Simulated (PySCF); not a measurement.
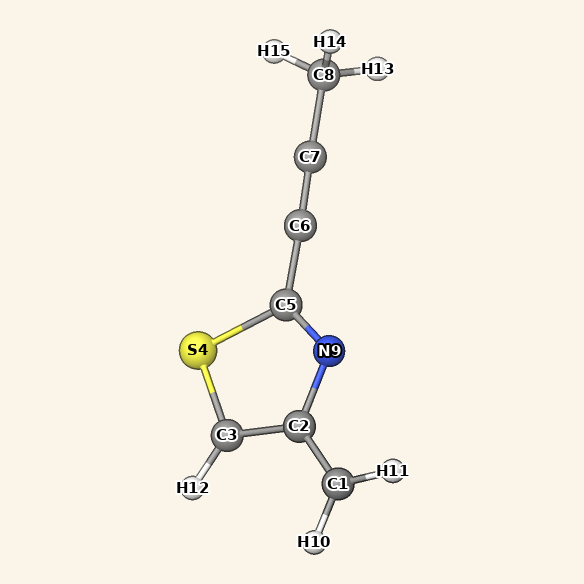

The species is neutral and a spin doublet. The computed structure is the end point of a GFN2-xTB optimisation. No frequency run is at hand to confirm it as a minimum. Method: UKS B3LYP, pcH-1 on C H N S, non-relativistic (PySCF 2.14.0). Fermi-contact and spin-dipolar terms alone, no spin-orbit part.

**Which nucleus has the largest dipolar (anisotropic) hyperfine coupling?**

13C at C1: principal values −56.2, −54.9, 111.1 MHz.

List the isotropic and dipolar parts for the nuclei with the largest dipolar parts, one of each equivalent set. Atoms whose distances differ by more than 0.02 Å in this geometry are listed apart.

```csv
atom,isotope,a_iso (MHz),dipolar part (MHz)
C1,13C,57.0,"−56.2, −54.9, 111.1"
C3,13C,45.7,"−40.5, −38.9, 79.3"
H11,1H,−45.4,"−27.0, −0.5, 27.5"
H10,1H,−43.4,"−24.8, −1.3, 26.2"
C2,13C,−45.8,"−23.0, 9.0, 14.1"
S4,33S,1.7,"−11.8, −8.4, 20.2"
H12,1H,−31.2,"−16.7, −1.8, 18.5"
C5,13C,−9.9,"−9.9, 4.6, 5.3"
```

The PySCF run behind this (15 atoms in its input) took 93 s on one thread of Arm Neoverse V2, with a peak memory of 0.98 GiB. The host was shared, so the time is rough.
